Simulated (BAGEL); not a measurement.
# SiCl3F (trichlorofluorosilane): RI-MP2/cc-pVDZ (density fitting with cc-pvqz-jkfit)

What is the energy change on altering one bond length of SiCl3F (trichlorofluorosilane) at RI-MP2/cc-pVDZ (density fitting with cc-pvqz-jkfit)? 

Program for the calculation: BAGEL 1.2.2.

1 further run of the same task is left out (set aside as unsound or not needed).

## Step 1: The molecule

The species is SiCl3F (5 atoms), meant as a singlet with charge 0. As SMILES, `F[Si](Cl)(Cl)Cl`. The coordinates come from a PBE0-D4/def2-TZVP relaxation.

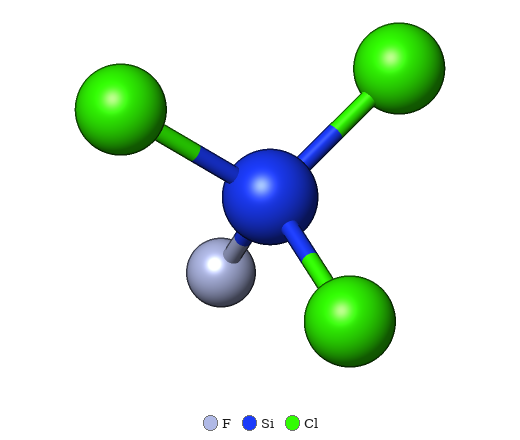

Viewed from a chosen angle; fluorine light blue, silicon blue, chlorine green.

## Step 2: A single-point energy at RI-MP2/cc-pVDZ (density fitting with cc-pvqz-jkfit)

The input, job.json:

```json
{ "bagel": [

{
  "title": "molecule",
  "basis": "cc-pvdz.json",
  "df_basis": "cc-pvqz-jkfit",
  "angstrom": true,
  "geometry": [
    { "atom": "F", "xyz": [    0.865040,   -0.916770,    1.050170 ] },
    { "atom": "Si", "xyz": [    0.034630,   -0.036690,    0.042040 ] },
    { "atom": "Cl", "xyz": [   -1.606480,    0.640470,    0.993830 ] },
    { "atom": "Cl", "xyz": [   -0.482630,   -1.187850,   -1.527970 ] },
    { "atom": "Cl", "xyz": [    1.189430,    1.500840,   -0.558060 ] }
  ]
},
{
  "title": "hf"
},
{
  "title": "mp2",
  "ncore": 21
}

]}
```

The basis set cc-pVDZ is read from a file made from the Basis Set Exchange's data (not shown).

The run is started by

```console
$ BAGEL_NUM_THREADS=1 BAGEL job.json > job.out
```

Output:

```text
* using 1 threads per process

  ===============================================================
  ===============================================================

  *** Geometry ***

  { "atom" : "F", "xyz" : [      1.634689,     -1.732444,      1.984534 ] },
  { "atom" : "Si", "xyz" : [      0.065441,     -0.069334,      0.079444 ] },
  { "atom" : "Cl", "xyz" : [     -3.035807,      1.210313,      1.878067 ] },
  { "atom" : "Cl", "xyz" : [     -0.912039,     -2.244711,     -2.887445 ] },
  { "atom" : "Cl", "xyz" : [      2.247697,      2.836177,     -1.054581 ] },

  Number of auxiliary basis functions:      698

  Since a DF basis is specified, we compute 2- and 3-index integrals:
    o Being stored without compression. Storage requirement is 0.041 GB

  Number of basis functions:       86
  Number of electrons      :       74

    * METHOD: MOLECULE                             0.36

  *** RHF ***

  === Nuclear Repulsion ===
   451.5872189602

      * DIIS with orbital gradients will be used.

  === RHF iteration (cc-pvdz.json) ===
      0      -1766.97121314          0.00977591           0.13
      1      -1767.05520276          0.00670766           0.12
      2      -1767.09572022          0.00069473           0.12
      3      -1767.09644418          0.00015090           0.12
      4      -1767.09648966          0.00004408           0.12
      5      -1767.09649178          0.00001550           0.12
      6      -1767.09649207          0.00000534           0.12
      7      -1767.09649211          0.00000052           0.12
      8      -1767.09649211          0.00000019           0.12
      9      -1767.09649211          0.00000006           0.12
     10      -1767.09649211          0.00000001           0.12
     11      -1767.09649211          0.00000000           0.12
    * SCF iteration converged.

    * Permanent dipole moment:
           (    0.130011,    -0.137823,     0.157860) a.u.

    * METHOD: HF                                   1.64

  *** RHF ***

  === Nuclear Repulsion ===
   451.5872189602

      * DIIS with orbital gradients will be used.

  === RHF iteration (cc-pvdz.json) ===
      0      -1767.09649211          0.00000000           0.12
    * SCF iteration converged.

    * Permanent dipole moment:
           (    0.130011,    -0.137823,     0.157860) a.u.

  === DF-MP2 calculation ===

    * freezing 21 orbitals
    * 3-index integral transformation done
    * assembly done

      MP2 correlation energy:   -0.6738064745      0.04

      MP2 total energy:       -1767.7702985875

    * METHOD: MP2                                  0.29

  ===============================================================
```

Wall time 2.4 s (1 thread of Intel Xeon 6975P-C (Granite Rapids), shared host); peak memory 0.18 GiB.

## Step 3: The distorted shape, same level

The input, input.json:

```json
{ "bagel": [

{
  "title": "molecule",
  "basis": "cc-pvdz.json",
  "df_basis": "cc-pvqz-jkfit",
  "angstrom": true,
  "geometry": [
    { "atom": "F", "xyz": [       1.485752,       0.464623,       2.934183 ] },
    { "atom": "Si", "xyz": [       0.655342,       1.344703,       1.926053 ] },
    { "atom": "Cl", "xyz": [      -0.985768,       2.021863,       2.877843 ] },
    { "atom": "Cl", "xyz": [      -0.482630,      -1.187850,      -1.527970 ] },
    { "atom": "Cl", "xyz": [       1.810142,       2.882233,       1.325953 ] }
  ]
},

{ "title": "hf" },

{ "title": "mp2", "ncore": 21 }

]}
```

The basis set cc-pVDZ is read from a file made from the Basis Set Exchange's data (not shown).

The run is started by

```console
$ BAGEL_NUM_THREADS=1 BAGEL input.json > input.out
```

Output:

```text
* using 1 threads per process

  ===============================================================
  ===============================================================

  *** Geometry ***

  { "atom" : "F", "xyz" : [      2.807664,      0.878010,      5.544802 ] },
  { "atom" : "Si", "xyz" : [      1.238417,      2.541120,      3.639713 ] },
  { "atom" : "Cl", "xyz" : [     -1.862832,      3.820767,      5.438335 ] },
  { "atom" : "Cl", "xyz" : [     -0.912039,     -2.244711,     -2.887445 ] },
  { "atom" : "Cl", "xyz" : [      3.420673,      5.446631,      2.505688 ] },

  Number of auxiliary basis functions:      698

  Since a DF basis is specified, we compute 2- and 3-index integrals:
    o Being stored without compression. Storage requirement is 0.041 GB

  Number of basis functions:       86
  Number of electrons      :       74

    * METHOD: MOLECULE                             0.36

  *** RHF ***

  === Nuclear Repulsion ===
   369.0026546134

      * DIIS with orbital gradients will be used.

  === RHF iteration (cc-pvdz.json) ===
      0      -1766.63264777          0.01157818           0.13
      1      -1766.18264264          0.01506717           0.12
      2      -1766.77584748          0.00521765           0.12
      3      -1766.81280887          0.00300184           0.12
      4      -1766.83521132          0.00169961           0.12
      5      -1766.84206007          0.00146223           0.12
      6      -1766.85290692          0.00095439           0.12
      7      -1766.85626338          0.00031911           0.12
      8      -1766.85677235          0.00010998           0.12
      9      -1766.85681278          0.00004909           0.12
     10      -1766.85682206          0.00001505           0.12
     11      -1766.85682270          0.00000535           0.12
     12      -1766.85682289          0.00000435           0.12
     13      -1766.85682295          0.00000352           0.12
     14      -1766.85682314          0.00000242           0.12
     15      -1766.85682329          0.00000110           0.12
     16      -1766.85682331          0.00000044           0.12
     17      -1766.85682332          0.00000019           0.12
     18      -1766.85682332          0.00000009           0.12
     19      -1766.85682332          0.00000004           0.12
     20      -1766.85682332          0.00000002           0.12
     21      -1766.85682332          0.00000001           0.12
     22      -1766.85682332          0.00000001           0.12
     23      -1766.85682332          0.00000001           0.12
    * SCF iteration converged.

    * Permanent dipole moment:
           (   -0.801165,    -2.630275,    -2.901427) a.u.

    * METHOD: HF                                   3.04

  *** RHF ***

  === Nuclear Repulsion ===
   369.0026546134

      * DIIS with orbital gradients will be used.

  === RHF iteration (cc-pvdz.json) ===
      0      -1766.85682332          0.00000001           0.12
    * SCF iteration converged.

    * Permanent dipole moment:
           (   -0.801165,    -2.630276,    -2.901427) a.u.

  === DF-MP2 calculation ===

    * freezing 21 orbitals
    * 3-index integral transformation done
    * assembly done

      MP2 correlation energy:   -0.7130295430      0.04

      MP2 total energy:       -1767.5698528583

    * METHOD: MP2                                  0.29

  ===============================================================
```

Run time: 3.9 s. Hardware: 1 thread of Intel Xeon 6975P-C (Granite Rapids), shared host; peak memory 0.18 GiB.

## Step 4: Outcome

At RI-MP2/cc-pVDZ (density fitting with cc-pvqz-jkfit), 21 core orbitals frozen:

| quantity | value |
| --- | --- |
| first shape: total energy | -1767.77030 Eh |
| first shape: correlation energy (21 core orbitals frozen) | -673.8 mEh |
| distorted shape: total energy | -1767.56985 Eh |
| distorted shape: correlation energy (21 core orbitals frozen) | -713.0 mEh |
| energy change with the Si2–Cl4 bond stretched from 2.014 to 4.432 Å | 5.454 eV |

What this shows: One bond (distorted shape) is far stretched, which a spin-restricted single reference describes badly; perturbation theory on it can break down and give far too much correlation. With the Si2–Cl4 bond stretched from 2.014 to 4.432 Å the energy rises by 5.45 eV (126 kcal/mol). The first shape isn't relaxed at this level, so the change isn't measured from a minimum. A restricted reference can't describe the breaking bond well at this length.
